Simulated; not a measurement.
# Electronic density of states of glassy 96B₂O₃-4CaO (mol %)

Glassy 96B₂O₃-4CaO (mol %). The cell has 117 atoms. It was melted and quenched with a classical force field, then relaxed with the functional used here. Calculated with the LDA functional (a plane-wave cutoff of 420 eV and the Γ point alone). The curves show what each element contributes.

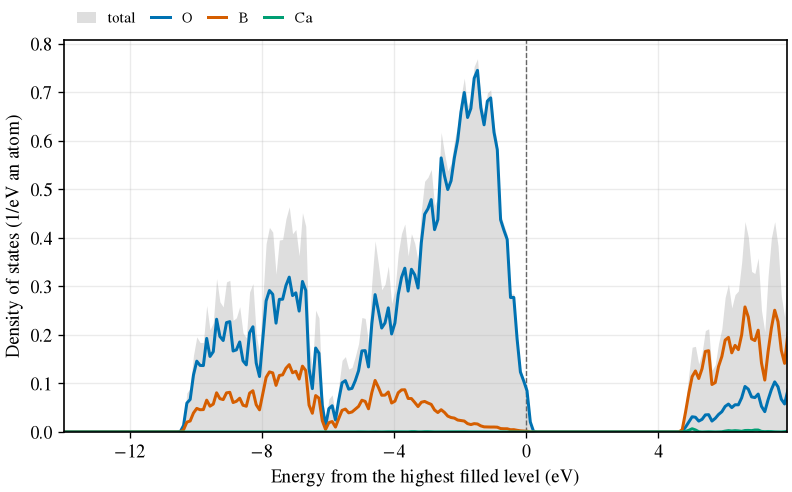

Filled and empty levels are 4.9 eV apart. Only the Γ point was run; other k-points may narrow this a little. The uppermost 1.5 eV of filled states are almost all O p. In the first eV above the gap, B p has the largest share (about 70 %). Above the gap the curves fall short of the total, since atomic orbitals describe the empty states only in part. LDA as a rule gives too small a gap. This cell is one sample of the disorder; single levels at the edges of the gap, and with them its width, differ from sample to sample.

Measured cost: 12 s on 4 threads of Intel Xeon 6975P-C (Granite Rapids), shared host (SCF and DOS, LDA, CaB46O70, 117 atoms, k-mesh 1×1×1, cutoff 420 eV).
